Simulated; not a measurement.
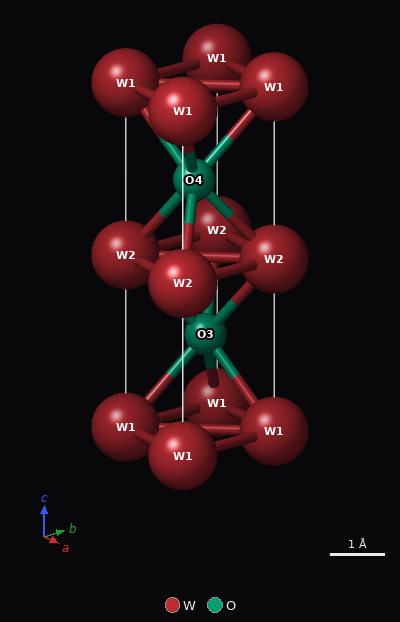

Fig. 1: The input geometry (ball-and-stick view of the cell of the calculation, seen slightly off an axis; atoms are numbered from 1 in the order of the input). Near neighbours in the crystal (not all of them lie inside the picture): W has 6 O at 2.29 Å and 6 W at 2.77 Å; O has 6 W at 2.29 Å.

**Single-point calculation of WO**

System: WO (4 atoms in the cell).
Method: DFT PBE+U, scalar-relativistic, plane waves, PAW, Ueff = 5 eV on W d.

The structure was built on a prototype by a generator; it need not be a known phase. The run did not end well. It belongs to a series of runs on one base structure; here: large parallel starting moments. Figures and captions count atoms from 1; the log counts them from 0 in places.

**Input file**
```yaml
crystal:
  lattice:
    - [2.7746900319, 0.0, 0.0]
    - [-1.387345016, 2.4029520553, 0.0]
    - [0.0, 0.0, 6.5271213423]
  atoms:
    - { symbol: W, position: [0.0, 0.0, 0.0], spin: 2.5 }
    - { symbol: W, position: [0.0, 0.0, 0.5], spin: 2.5 }
    - { symbol: O, position: [0.3333333333, 0.6666666667, 0.25] }
    - { symbol: O, position: [0.6666666667, 0.3333333333, 0.75] }
basis:
  ecutwfc: 420
kpoints:
  mp_grid: { grid: [18, 18, 8] }
hamiltonian:
  xc: pbe
  hubbard: { sites: [{ species: W, l: d, u_eff: 5.0 }] }
scf:
  occupations: { method: gaussian, width: 0.05 }
output:
  forces: true
  stress: true
  eigenvalues: true
  populations: true
magnetization:
  spin_polarized: true
```

Hardware: 1 thread of Intel Xeon (Sapphire Rapids), 64 GiB of memory available, shared host.

Launch command:
```bash
dft run input.yaml --threads 1 --pin off --max-ram 2560MiB --backend cpu --events-out ev --progress --plain --runs-dir out
```

**Log**
```
W: projections on atomic orbitals take those of the free atom [Kr 4d10 4f14] 5s2 5p6 5d4 6s2, of charge +0.00 (hamiltonian.pseudopotentials.projection_atoms); the dataset's partial waves leave at most 6.5e-5 of an orbital's norm unspanned inside its sphere
O: projections on atomic orbitals take those of the free atom [He] 2s2 2p4, of charge +0.00 (hamiltonian.pseudopotentials.projection_atoms); the dataset's partial waves leave at most 1.9e-8 of an orbital's norm unspanned inside its sphere
Engine: dft, x86_64-unknown-linux-gnu
Pseudopotentials: kind: paw
Pseudopotential: W, paw, valence charge 14, recommended cutoff 420 eV (normal), W.paw
Pseudopotential: O, paw, valence charge 6, recommended cutoff 420 eV (normal), O.paw
Functional definition: PBE
  parameter kappa = 0.804
  parameter beta = 0.06672455060314922
  exchange = pbe_x(kappa = kappa, mu = beta*pi^2/3)
  correlation = pbe_c(beta = beta)
Crystal: 4 atoms, lattice volume = 43.519 Å³
Basis set: ecut = 420 eV, 849 PW (Γ), exchange–correlation on 40×40×90 points (8 copies of the dense FFT grid, shifted against one another)
Bands: 27, of which v1, the nominal top of the filled ones, is band 20 counted from 1 (19 counted from 0)
Symmetry: 24 space group operations
Space group: P63/mmc (ITA 194), of the structure as read, at distance tolerance 3.5e-5 Å
Magnetic group: BNS 194.263 (UNI 1493), of the structure as read, at distance tolerance 3.5e-5 Å
k-points: 185 of 2592
Non-local potential: W, projectors of the file, l = 0: 3, l = 1: 2, l = 2: 2, l = 3: 1
Non-local potential: O, projectors of the file, l = 0: 2, l = 1: 2, l = 2: 1
PAW form: soft (Blöchl's): semilocal exchange-correlation on the pseudo side does not see the compensation charge
PAW one-centre angular grid: W, 590 points (default); XC on 64 Gauss nodes
PAW one-centre angular grid: O, 110 points (default); XC on 64 Gauss nodes
Initial density: superposition of atomic densities (chi_scale 0.1, normalization cell, long waves kept (reshape's long-wave potential 0.00 eV rms))
Starting moments: Σ|m| = 5 μB on 2 of 4 sites
Initial wavefunctions: pseudopotential atomic-orbital guess
Functional: x = pbe(κ = 0.804, μ = 0.2195149727645171), c = pbe(β = 0.06672455060314922)
SCF iter   1: F=—  HF=-21887.673075 eV  |F-HF|=—  |Δ(HF+E_count)|=         —  Δρ=7.63e-2 (↑6.75e-2 ↓7.63e-2)  dr2=2.22e0  dr2_m=1.64e0  M=3.156 μB ∫|m|=3.630 μB  β_m=0.30  ethr=3.10e-3  ⟨swp⟩=5.9  Hψ=44400  notcnv=0
preconditioner: auto → Kerker (q_TF=auto, 2.690 Å⁻¹)  [metal: Δε(μ)=0.001 eV  Ē_g=10.765 eV  σ=0.050 eV  W_gap=0.01  n_scr=10 (ndim 8)  ℏωp=27.6 eV  f_vac=0.000  D(μ)=3.44/eV (n_scr^D=36)]
spin=Collinear: Kerker preconditioning applied to the charge; magnetization (m = ρ↑ − ρ↓) channel mixes plain (no charge-response kernel on spin).
SCF iter   2: F=—  HF=-21888.352409 eV  |F-HF|=—  |Δ(HF+E_count)|=   6.79e-1  Δρ=5.95e-2 (↑5.35e-2 ↓5.95e-2)  dr2=1.51e0  dr2_m=9.89e-1  M=2.791 μB ∫|m|=3.272 μB  β_m=0.30  ethr=3.10e-3  ⟨swp⟩=1.9  Hψ=14514  notcnv=0  defer=340
SCF iter   3: F=—  HF=-21888.501104 eV  |F-HF|=—  |Δ(HF+E_count)|=   1.49e-1  Δρ=3.86e-2 (↑3.86e-2 ↓3.83e-2)  dr2=1.48e-1  dr2_m=5.42e-1  M=2.712 μB ∫|m|=3.095 μB  β_m=0.30  ethr=3.10e-3  ⟨swp⟩=2.4  Hψ=15899  notcnv=0  defer=339
SCF iter   4: F=—  HF=-21888.867916 eV  |F-HF|=—  |Δ(HF+E_count)|=   3.67e-1  Δρ=3.15e-2 (↑3.13e-2 ↓3.15e-2)  dr2=9.79e-2  dr2_m=3.74e-1  M=2.339 μB ∫|m|=2.764 μB  β_m=0.30  ethr=3.70e-4  ⟨swp⟩=2.2  Hψ=16067  notcnv=0  defer=467
SCF iter   5: F=—  HF=-21889.150372 eV  |F-HF|=—  |Δ(HF+E_count)|=   2.82e-1  Δρ=2.64e-2 (↑2.64e-2 ↓2.44e-2)  dr2=1.43e-2  dr2_m=2.50e-1  M=2.098 μB ∫|m|=2.504 μB  β_m=0.30  ethr=2.45e-4  ⟨swp⟩=3.0  Hψ=18457  notcnv=0  defer=467
SCF iter   6: F=—  HF=-21889.414374 eV  |F-HF|=—  |Δ(HF+E_count)|=   2.64e-1  Δρ=2.30e-2 (↑2.30e-2 ↓2.21e-2)  dr2=1.12e-2  dr2_m=1.98e-1  M=1.787 μB ∫|m|=2.189 μB  β_m=0.30  ethr=3.58e-5  ⟨swp⟩=2.8  Hψ=19310  notcnv=0  defer=465
SCF iter   7: F=—  HF=-21889.644884 eV  |F-HF|=—  |Δ(HF+E_count)|=   2.31e-1  Δρ=2.18e-2 (↑2.18e-2 ↓2.04e-2)  dr2=2.11e-2  dr2_m=1.68e-1  M=1.486 μB ∫|m|=1.878 μB  β_m=0.30  ethr=2.80e-5  ⟨swp⟩=1.5  Hψ=12856  notcnv=0  defer=425
SCF iter   8: F=—  HF=-21889.861915 eV  |F-HF|=—  |Δ(HF+E_count)|=   2.17e-1  Δρ=2.11e-2 (↑2.11e-2 ↓1.92e-2)  dr2=3.40e-2  dr2_m=1.47e-1  M=1.207 μB ∫|m|=1.583 μB  β_m=0.30  ethr=2.80e-5  ⟨swp⟩=1.8  Hψ=12794  notcnv=0  defer=424
SCF iter   9: F=—  HF=-21890.070053 eV  |F-HF|=—  |Δ(HF+E_count)|=   2.08e-1  Δρ=2.15e-2 (↑2.15e-2 ↓1.83e-2)  dr2=7.72e-2  dr2_m=1.20e-1  M=0.983 μB ∫|m|=1.331 μB  β_m=0.30  ethr=2.80e-5  ⟨swp⟩=1.9  Hψ=12805  notcnv=0  defer=426
SCF iter  10: F=—  HF=-21890.212514 eV  |F-HF|=—  |Δ(HF+E_count)|=   1.42e-1  Δρ=1.64e-2 (↑1.64e-2 ↓1.41e-2)  dr2=2.78e-2  dr2_m=8.07e-2  M=0.884 μB ∫|m|=1.184 μB  β_m=0.30  ethr=2.80e-5  ⟨swp⟩=2.5  Hψ=20418  notcnv=0  defer=436
SCF iter  11: F=—  HF=-21890.315948 eV  |F-HF|=—  |Δ(HF+E_count)|=   1.03e-1  Δρ=1.41e-2 (↑1.41e-2 ↓1.24e-2)  dr2=1.81e-2  dr2_m=6.18e-2  M=0.757 μB ∫|m|=1.023 μB  β_m=0.30  ethr=2.80e-5  ⟨swp⟩=1.8  Hψ=12596  notcnv=0  defer=436
SCF iter  12: F=—  HF=-21890.394718 eV  |F-HF|=—  |Δ(HF+E_count)|=   7.88e-2  Δρ=1.28e-2 (↑1.28e-2 ↓1.11e-2)  dr2=2.16e-2  dr2_m=4.79e-2  M=0.645 μB ∫|m|=0.878 μB  β_m=0.30  ethr=2.80e-5  ⟨swp⟩=1.8  Hψ=11467  notcnv=0  defer=439
Mixer restart at iter 12: flushing history
spin-set hold released at iteration 12 (site moments contracting): the magnetisation degrees of freedom join the quasi-Newton model from the next iteration; the mixer history was flushed
SCF iter  13: F=—  HF=-21890.448278 eV  |F-HF|=—  |Δ(HF+E_count)|=   5.36e-2  Δρ=1.05e-2 (↑1.05e-2 ↓9.51e-3)  dr2=1.38e-2  dr2_m=3.40e-2  M=0.574 μB ∫|m|=0.778 μB  β_m=0.50  ethr=2.80e-5  ⟨swp⟩=1.5  Hψ=11686  notcnv=0  defer=439
SCF iter  14: F=—  HF=-21890.555976 eV  |F-HF|=—  |Δ(HF+E_count)|=   1.08e-1  Δρ=4.87e-3 (↑4.87e-3 ↓4.19e-3)  dr2=1.30e-3  dr2_m=7.73e-3  M=0.299 μB ∫|m|=0.390 μB  β_m=0.74  ethr=2.80e-5  ⟨swp⟩=2.2  Hψ=19731  notcnv=0  defer=448
SCF iter  15: F=—  HF=-21890.586320 eV  |F-HF|=—  |Δ(HF+E_count)|=   3.03e-2  Δρ=2.91e-3 (↑2.91e-3 ↓2.15e-3)  dr2=1.46e-3  dr2_m=2.09e-3  M=0.100 μB ∫|m|=0.161 μB  β_m=0.87  ethr=3.26e-6  ⟨swp⟩=2.3  Hψ=20112  notcnv=0  defer=510
SCF iter  16: F=—  HF=-21890.596559 eV  |F-HF|=—  |Δ(HF+E_count)|=   1.02e-2  Δρ=1.73e-3 (↑1.73e-3 ↓1.13e-3)  dr2=9.42e-4  dr2_m=5.93e-4  M=0.048 μB ∫|m|=0.098 μB  β_m=0.94  ethr=3.26e-6  ⟨swp⟩=2.1  Hψ=17286  notcnv=0  defer=544
SCF iter  17: F=—  HF=-21890.599953 eV  |F-HF|=—  |Δ(HF+E_count)|=   3.39e-3  Δρ=4.70e-4 (↑4.70e-4 ↓4.66e-4)  dr2=9.90e-5  dr2_m=5.92e-5  M=0.005 μB ∫|m|=0.042 μB  β_m=0.97  ethr=2.36e-6  ⟨swp⟩=2.2  Hψ=17085  notcnv=0  defer=549
SCF iter  18: F=—  HF=-21890.600427 eV  |F-HF|=—  |Δ(HF+E_count)|=   4.74e-4  Δρ=3.54e-4 (↑3.54e-4 ↓1.93e-4)  dr2=4.65e-5  dr2_m=1.72e-5  M=0.004 μB ∫|m|=0.026 μB  β_m=0.98  ethr=2.47e-7  ⟨swp⟩=2.2  Hψ=17083  notcnv=0  defer=558
SCF iter  19: F=—  HF=-21890.600638 eV  |F-HF|=—  |Δ(HF+E_count)|=   2.11e-4  Δρ=1.29e-4 (↑1.29e-4 ↓1.23e-4)  dr2=1.02e-5  dr2_m=4.13e-6  M=-0.004 μB ∫|m|=0.012 μB  β_m=0.99  ethr=1.16e-7  ⟨swp⟩=2.4  Hψ=16442  notcnv=0  defer=563
SCF iter  20: F=—  HF=-21890.600672 eV  |F-HF|=—  |Δ(HF+E_count)|=   3.39e-5  Δρ=6.20e-5 (↑6.20e-5 ↓5.98e-5)  dr2=7.79e-7  dr2_m=1.28e-6  M=-0.003 μB ∫|m|=0.006 μB  β_m=1.00  ethr=2.55e-8  ⟨swp⟩=2.1  Hψ=17035  notcnv=0  defer=574
SCF iter  21: F=—  HF=-21890.600682 eV  |F-HF|=—  |Δ(HF+E_count)|=   9.82e-6  Δρ=2.92e-5 (↑2.92e-5 ↓2.28e-5)  dr2=3.21e-7  dr2_m=1.64e-7  M=0.000 μB ∫|m|=0.002 μB  β_m=1.00  ethr=1.95e-9  ⟨swp⟩=2.6  Hψ=17648  notcnv=0  defer=577
SCF iter  22: F=—  HF=-21890.600684 eV  |F-HF|=—  |Δ(HF+E_count)|=   1.72e-6  Δρ=1.15e-5 (↑6.68e-6 ↓1.15e-5)  dr2=2.51e-8  dr2_m=2.20e-8  M=-0.000 μB ∫|m|=0.001 μB  β_m=1.00  ethr=2.50e-10  ⟨swp⟩=8.2  Hψ=47206  notcnv=0
iter 23 did not close the SCF: its close was put off for a magnetic moment that had not settled (scf_convergence_deferred on its scf_iter line)
SCF iter  23: F=-21890.600684 eV  HF=-21890.600684 eV  |F-HF|=2.13e-8  |Δ(HF+E_count)|=   2.72e-7  Δρ=5.08e-6 (↑4.05e-6 ↓5.08e-6)  dr2=5.09e-9  dr2_m=6.24e-9  M=-0.000 μB ∫|m|=0.000 μB  β_m=1.00  ethr=6.28e-11  ⟨swp⟩=4.1  Hψ=30052  notcnv=0
iter 24 did not close the SCF: its close was put off for a magnetic moment that had not settled (scf_convergence_deferred on its scf_iter line)
SCF iter  24: F=-21890.600684 eV  HF=-21890.600684 eV  |F-HF|=2.07e-9  |Δ(HF+E_count)|=   6.72e-8  Δρ=1.78e-6 (↑1.72e-6 ↓1.78e-6)  dr2=7.31e-10  dr2_m=8.76e-10  M=-0.000 μB ∫|m|=0.000 μB  β_m=1.00  ethr=1.27e-11  ⟨swp⟩=2.0  Hψ=31471  notcnv=0
SCF iter  25: F=-21890.600684 eV  HF=-21890.600684 eV  |F-HF|=6.18e-11  |Δ(HF+E_count)|=   5.97e-9  Δρ=7.56e-7 (↑7.56e-7 ↓4.46e-7)  dr2=3.00e-10  dr2_m=3.71e-11  M=-0.000 μB ∫|m|=0.000 μB  ethr=1.83e-12  ⟨swp⟩=1.0  Hψ=28503  notcnv=0
SCF 1 converged in 25 iterations: F = -21890.600684 eV  dr2 = 3.00e-10
  greatest PAW one-centre occupation: 0.999 electrons in one spin orbital (limit 2), on the W atom at site 1 (counted from 0), in its partial waves of l = 0
Bands: 29, of which v1, the nominal top of the filled ones, is band 20 counted from 1 (19 counted from 0)
Symmetry: 1 space group operations
k-points: 1300 of 2592 (time reversal used)
Starting moments: Σ|m| = 8 μB on 2 of 4 sites
iter 1 solved again at ethr=3.12e-3 eV; its pass at ethr=1.00e-1 eV (dr2=1.25e0 eV) is discarded
SCF iter   1: F=—  HF=-21885.830374 eV  |F-HF|=—  |Δ(HF+E_count)|=         —  Δρ=4.65e-2 (↑4.53e-2 ↓4.65e-2)  dr2=1.26e0  dr2_m=5.85e-1  M=5.277 μB ∫|m|=6.052 μB  β_m=0.30  ethr=3.12e-3  ⟨swp⟩=2.7  Hψ=391347  notcnv=0
preconditioner: auto → Kerker (q_TF=auto, 2.690 Å⁻¹)  [metal: Δε(μ)=0.003 eV  Ē_g=12.539 eV  σ=0.050 eV  W_gap=0.04  n_scr=10 (ndim 8)  ℏωp=27.6 eV  f_vac=0.000  D(μ)=2.37/eV (n_scr^D=24)]
spin=Collinear: Kerker preconditioning applied to the charge; magnetization (m = ρ↑ − ρ↓) channel mixes plain (no charge-response kernel on spin).
SCF iter   2: F=—  HF=-21886.627628 eV  |F-HF|=—  |Δ(HF+E_count)|=   7.97e-1  Δρ=3.91e-2 (↑3.50e-2 ↓3.91e-2)  dr2=8.05e-1  dr2_m=4.04e-1  M=4.919 μB ∫|m|=5.666 μB  β_m=0.57  ethr=3.12e-3  ⟨swp⟩=2.0  Hψ=166418  notcnv=0  defer=15
SCF iter   3: F=—  HF=-21888.599631 eV  |F-HF|=—  |Δ(HF+E_count)|=    1.97e0  Δρ=2.82e-2 (↑2.77e-2 ↓2.82e-2)  dr2=4.44e-1  dr2_m=2.16e-1  M=3.081 μB ∫|m|=3.718 μB  β_m=0.82  ethr=2.01e-3  ⟨swp⟩=2.6  Hψ=168444  notcnv=0  defer=16
SCF iter   4: F=—  HF=-21889.858508 eV  |F-HF|=—  |Δ(HF+E_count)|=    1.26e0  Δρ=2.51e-2 (↑2.51e-2 ↓2.01e-2)  dr2=1.60e-1  dr2_m=1.50e-1  M=1.360 μB ∫|m|=1.803 μB  β_m=0.21  ethr=1.11e-3  ⟨swp⟩=3.0  Hψ=193027  notcnv=0  defer=8
SCF iter   5: F=—  HF=-21890.378401 eV  |F-HF|=—  |Δ(HF+E_count)|=         —  Δρ=1.47e-2 (↑1.47e-2 ↓1.08e-2)  dr2=3.73e-2  dr2_m=5.23e-2  M=0.723 μB ∫|m|=0.965 μB  β_m=0.91  ethr=3.99e-4  ⟨swp⟩=3.0  Hψ=192970  notcnv=0  defer=13
Mixer restart at iter 5: flushing history
SCF iter   6: F=—  HF=-21888.548372 eV  |F-HF|=—  |Δ(HF+E_count)|=         —  Δρ=2.23e-2 (↑2.23e-2 ↓1.74e-2)  dr2=3.09e-1  dr2_m=2.72e-2  M=0.829 μB ∫|m|=0.941 μB  β_m=0.91  ethr=9.32e-5  ⟨swp⟩=3.0  Hψ=206277  notcnv=0  defer=8
SCF iter   7: F=—  HF=-21890.179274 eV  |F-HF|=—  |Δ(HF+E_count)|=    1.63e0  Δρ=2.04e-2 (↑2.04e-2 ↓1.84e-2)  dr2=3.67e-1  dr2_m=2.49e-2  M=0.358 μB ∫|m|=0.524 μB  β_m=0.96  ethr=9.32e-5  ⟨swp⟩=4.0  Hψ=250068  notcnv=0  defer=2
SCF iter   8: F=—  HF=-21890.568468 eV  |F-HF|=—  |Δ(HF+E_count)|=   3.89e-1  Δρ=1.33e-2 (↑1.11e-2 ↓1.33e-2)  dr2=1.39e-1  dr2_m=9.32e-3  M=0.153 μB ∫|m|=0.282 μB  β_m=0.96  ethr=9.32e-5  ⟨swp⟩=4.0  Hψ=235707  notcnv=0
SCF iter   9: F=—  HF=-21890.593862 eV  |F-HF|=—  |Δ(HF+E_count)|=   2.54e-2  Δρ=5.37e-3 (↑5.37e-3 ↓1.92e-3)  dr2=1.41e-2  dr2_m=2.22e-3  M=0.060 μB ∫|m|=0.127 μB  β_m=0.93  ethr=9.32e-5  ⟨swp⟩=3.0  Hψ=211139  notcnv=0  defer=1
```

**What the run reported**

| quantity | value |
| --- | --- |
| outcome | stopped at the time limit |
| space group (tolerance 0.01 Å) | P6₃/mmc (194) |
| wall time | 6 min |
| peak memory | 2.2 GiB |

**What went wrong**

The run was cut off by its time limit, so the output is incomplete. The electronic state found may not be the lowest one.
